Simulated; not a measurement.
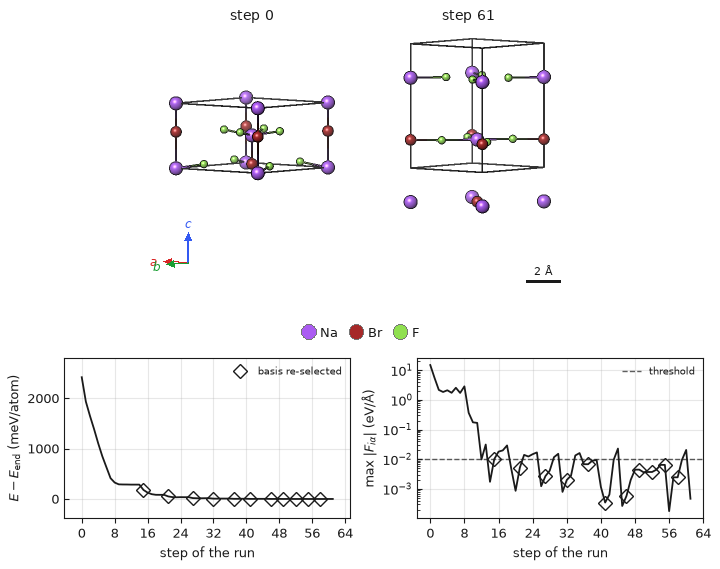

First and last geometry of a relaxation of a crystal of NaBrF4 (built on the WOF4-79 type type), with the history of the run. A ball-and-stick model of the conventional cell (2 times the calculation's cell), seen from a free direction. Lengths and directions refer to the drawn axes.

These are results of an electronic-structure code, DFT, PBEsol, plane waves, PAW, not measurements.

Input
```yaml
crystal:
  lattice:
    - [-3.25559342, 3.25559342, 1.96797328]
    - [3.25559342, -3.25559342, 1.96797328]
    - [3.25559342, 3.25559342, -1.96797328]
  atoms:
    - { symbol: Na, position: [0.00141683, 0.00141683, 0.0] }
    - { symbol: Br, position: [0.44065974, 0.44065974, 0.0] }
    - { symbol: F, position: [0.65621466, 0.83951932, 0.64722577] }
    - { symbol: F, position: [0.00898889, 0.65621466, 0.81669534] }
    - { symbol: F, position: [0.83951932, 0.19229355, 0.18330466] }
    - { symbol: F, position: [0.19229355, 0.00898889, 0.35277423] }
kpoints:
  mp_grid: { grid: [6, 6, 6] }
hamiltonian:
  xc: pbesol
scf:
  occupations: { method: fermi_dirac, width: 0.03 }
relax:
  f_tol: 0.01
  cell: {}
  max_steps: 120
output:
  write_density: true
  write_potential: true
  elf: true
  volumetric_format: npy
```

Command:
```bash
dft run input.yaml --threads 2 --pin off --max-ram 2211MiB --backend cpu --events-out ev --progress --plain --runs-dir out
```

**What do the curves and the structures tell?**

The run was cut off at its time limit before the relaxation converged, so the last structure is only a point on the way. Over 50 accepted moves (61 points after the start) the energy falls by 2419 meV per atom. The largest force component goes from 15 to 0.00047 eV/Å. Pressure: 27.98 GPa at the start and 0.00 GPa at the end. At 11 points the geometry stayed and the basis and grid were re-selected for the new cell (energy shift of 106 meV per atom at most each time). The atom that moves furthest relative to the cell is Br2 (2.50 Å along −c). By element the largest moves are Br 2.50 Å, Na 2.05 Å, F 1.26 Å. The volume changes by +47.4 %, with a = b 6.511 → 5.715 Å (−12.2 %), c 3.936 → 7.531 Å (+91.3 %). Some distances before and after: Na1–F3 1.855 → 4.219 Å, Na1–Br2 1.729 → 3.765 Å, Na1–Br2 (another image) 2.207 → 3.766 Å, Na1–F3 (another image) 3.516 → 2.228 Å. New bonds form: Br2–F3 (2.64 → 1.90 Å), Br2–F4 (2.64 → 1.90 Å), Br2–F5 (2.64 → 1.90 Å), Br2–F6 (2.64 → 1.90 Å). Bonds break: Na1–Br2 (1.73 → 3.76 Å), Na1–Br2 (2.21 → 3.77 Å), Na1–F3 (1.86 → 4.22 Å), Na1–F4 (1.86 → 4.22 Å). The space group (tolerance 0.01 Å) goes from I4 (No. 79) to I4/m (No. 87).

```tsv
step	E − E(0), meV/atom	largest force component, eV/Å	pressure, GPa	volume, Å³/atom	note
0	0.00	15.0053	27.98	13.906	
1	-484.45	5.5272	16.41	14.590	
2	-769.14	2.1770	7.43	14.999	
3	-1032.09	1.8555	0.51	15.007	
4	-1313.98	2.1199	-4.51	14.590	
5	-1570.70	1.7426	-4.33	13.946	
6	-1789.66	2.5709	1.92	13.442	
7	-2006.48	1.7231	2.88	13.445	
8	-2092.98	2.8718	-0.96	13.503	
9	-2128.79	0.3686	-1.22	13.292	
10	-2131.43	0.1761	-1.17	13.192	
13	-2133.98	0.0314	-0.12	12.931	
15	-2239.99	0.0101	7.63	12.928	same geometry, new basis
18	-2336.31	0.0292	0.36	14.431	
21	-2368.38	0.0052	2.91	14.549	same geometry, new basis
23	-2385.74	0.0124	0.55	15.912	
26	-2383.97	0.0012	-0.02	16.276	
29	-2405.19	0.0117	0.21	17.188	
31	-2403.87	0.0008	0.01	17.453	
34	-2411.33	0.0134	0.00	18.318	
37	-2416.20	0.0068	0.18	18.261	same geometry, new basis
40	-2414.95	0.0012	-0.01	18.862	
42	-2417.74	0.0006	0.13	18.954	
45	-2416.68	0.0003	0.00	19.317	
48	-2417.62	0.0045	0.03	19.690	
50	-2418.44	0.0037	-0.05	19.960	
53	-2419.11	0.0044	0.07	20.001	
56	-2419.18	0.0002	-0.01	20.289	
58	-2419.65	0.0025	0.04	20.310	same geometry, new basis
61	-2419.11	0.0005	0.00	20.499
```

The PBEsol relaxation behind this (6 atoms in its input) was stopped at its time limit after 9.2 min of wall time on 2 threads of Intel Xeon at 2.5 GHz (Skylake/Cascade Lake), with a peak memory of 0.45 GiB. The host was shared, and the program was a development build.
